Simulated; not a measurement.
# Ag/SiC/Ag, plane by plane

A film of SiC between Ag on both sides, with empty space beyond the electrodes. The atoms were relaxed with PBE.

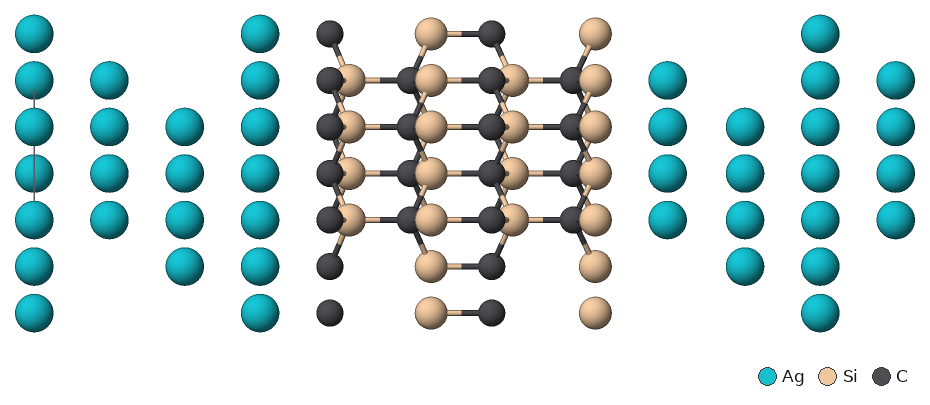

SiC has the wurtzite structure here. Left to right the picture shows four planes of Ag, eight planes that each hold Si or C, and four planes of Ag. From its first to its last plane the SiC film measures 8.37 Å. Next to it the electrodes' nearest planes stand 2.20 Å away on the left and 2.28 Å on the right. To share one net in the plane, the materials are stretched (+) or compressed (−) along the interface: SiC by −5.1 %.

| plane | atoms | distance to the next (Å) |
| --- | --- | --- |
| 1 | 1 Ag | 2.37 |
| 2 | 1 Ag | 2.38 |
| 3 | 1 Ag | 2.38 |
| 4 | 1 Ag | 2.20 |
| 5 | 1 C | 0.61 |
| 6 | 1 Si | 1.93 |
| 7 | 1 C | 0.66 |
| 8 | 1 Si | 1.91 |
| 9 | 1 C | 0.66 |
| 10 | 1 Si | 1.91 |
| 11 | 1 C | 0.70 |
| 12 | 1 Si | 2.28 |
| 13 | 1 Ag | 2.44 |
| 14 | 1 Ag | 2.37 |
| 15 | 1 Ag | 2.38 |
| 16 | 1 Ag |  |

The run (relaxation of atoms, PBE, SiAg2C, 16 atoms, k-mesh 12×12×1, cutoff 420 eV) took 89 s on 4 threads of Arm Neoverse V1, shared host.
